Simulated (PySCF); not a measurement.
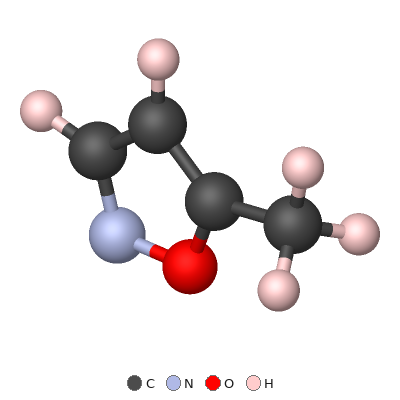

Structure of C₄H₅NO (5-methylisoxazole), SMILES Cc1ccno1.

Simulated rotational absorption lines between 18 and 26 GHz at 5 K: rigid rotor with the equilibrium constants and dipole of one optimised conformer (PBE0-D3(BJ)/def2-SVP, PySCF 2.14.0), commonest isotopes; no centrifugal distortion, hyperfine structure, internal rotation or nuclear-spin weights; lines within 1 MHz of each other are summed.

What are the rotational constants, and what kind of rotor is it?

Rotational constants A, B, C = 9.326, 3.597, 2.639 GHz; Ray's κ = −0.71, an asymmetric top on the prolate side.

Which dipole components drive the lines?

|μa|, |μb|, |μc| = 2.05, 2.43, 0.01 D; a-type lines carry 53 % of the intensity in this range.

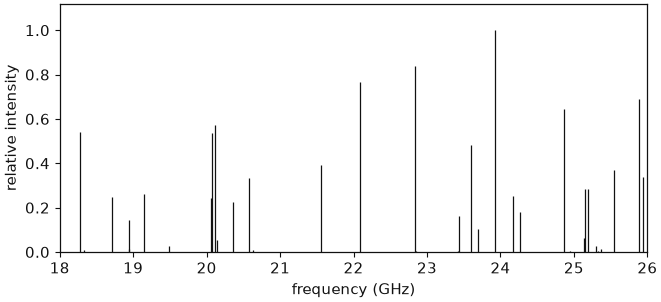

Known limits of this run: coarse grid, loose stop and no frequency check, small forces are noise and the end may be a saddle.

Timing: the PBE0-D3(BJ)/def2-SVP geometry optimisation behind this (11 atoms in its input) took 46 s on one thread of Arm Neoverse N1, with a peak memory of 0.45 GiB. The host was shared, so the time is rough.
